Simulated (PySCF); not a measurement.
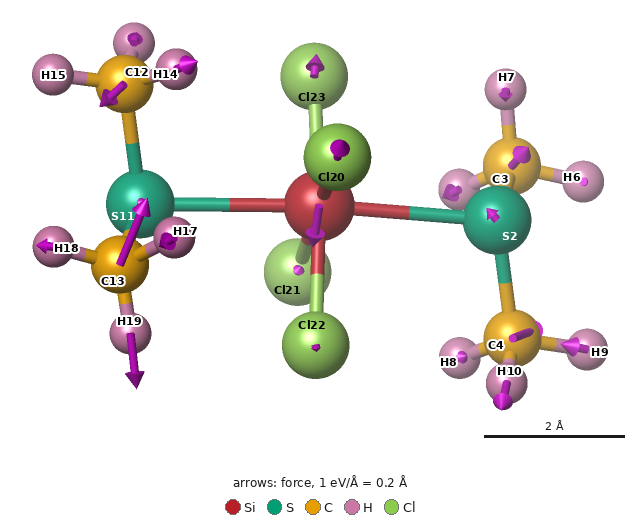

Starting geometry of C₄H₁₂Cl₄S₂Si with the computed forces as purple arrows. A ball-and-stick model, seen at a tilt.

The start comes from GFN2-xTB. Its atoms were then displaced at random by about 0.03 Å.

All numbers below come from PBE0-D3(BJ)/def2-SVP geometry optimisation, gas phase in PySCF 2.14.0, density-fitted response routines. 

Q: Is this structure relaxed? If not, where do the atoms go?

A: It isn't relaxed: the largest force vector, on a C atom, is 5.84 eV/Å. The final displacements follow the starting forces only in part (cosine between the two patterns 0.45). Over 12 geometry steps the energy falls by 124.3 kJ/mol. An S atom moves most after the best rigid fit: 0.16 Å. By element the largest moves are S 0.16 Å, H 0.14 Å, Si 0.10 Å, Cl 0.10 Å, C 0.09 Å. Near-neighbour distances that change, for instance: Cl–Si 2.015 → 2.174 Å, S–Si 2.578 → 2.424 Å, Cl–Si 2.036 → 2.175 Å, Cl–Si 2.268 → 2.174 Å. Among the angles between lasting bonds that change: S–C–H 115.6° → 107.2°, H–C–H 105.3° → 111.8°, Si–S–C 99.1° → 105.3°. The run took 3.9 min on 2 threads of Intel(R) Xeon(R) 6975P-C (shared host).
